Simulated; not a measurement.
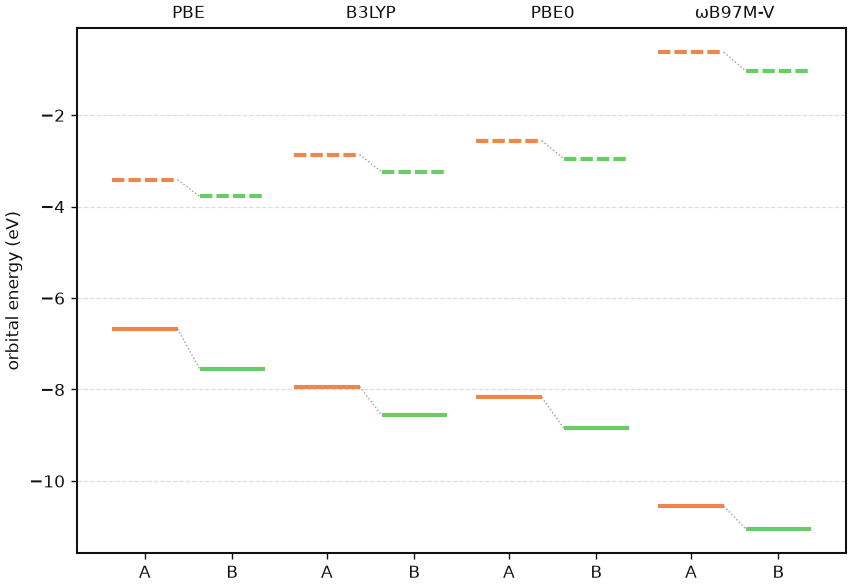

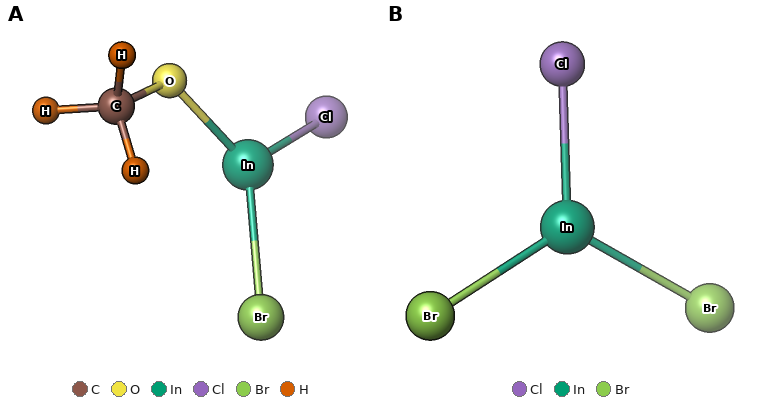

One change: A, CH₃BrClInO (SMILES C[O][In]([Cl])[Br]), becomes B, InBr₂Cl (SMILES [Cl][In]([Br])[Br]). CH₃O (bound through O) on In is replaced by Br. HOMO (solid) and LUMO (dashed) computed in def2-TZVPP at PBE0-D4/def2-TZVP geometries, both minima by their frequencies, gas phase.

> What does the change do to HOMO and LUMO?

PBE: the HOMO falls by 0.87 eV, the LUMO falls by 0.36 eV, and the separation goes from 3.26 to 3.77 eV. B3LYP: the HOMO falls by 0.62 eV, the LUMO falls by 0.38 eV, and the separation goes from 5.08 to 5.32 eV. PBE0: the HOMO falls by 0.67 eV, the LUMO falls by 0.39 eV, and the separation goes from 5.61 to 5.90 eV. ωB97M-V: the HOMO falls by 0.50 eV, the LUMO falls by 0.41 eV, and the separation goes from 9.93 to 10.02 eV.

> Do the functionals agree on the effect?

They agree on the direction for both levels; the HOMO shift lies between −0.87 and −0.50 eV and the LUMO shift between −0.41 and −0.36 eV, while the separations themselves differ by up to 6.7 eV between functionals.

Note: core potentials past krypton; spin-orbit coupling is left out, and with In it can shift these values; one conformer of each flexible molecule.
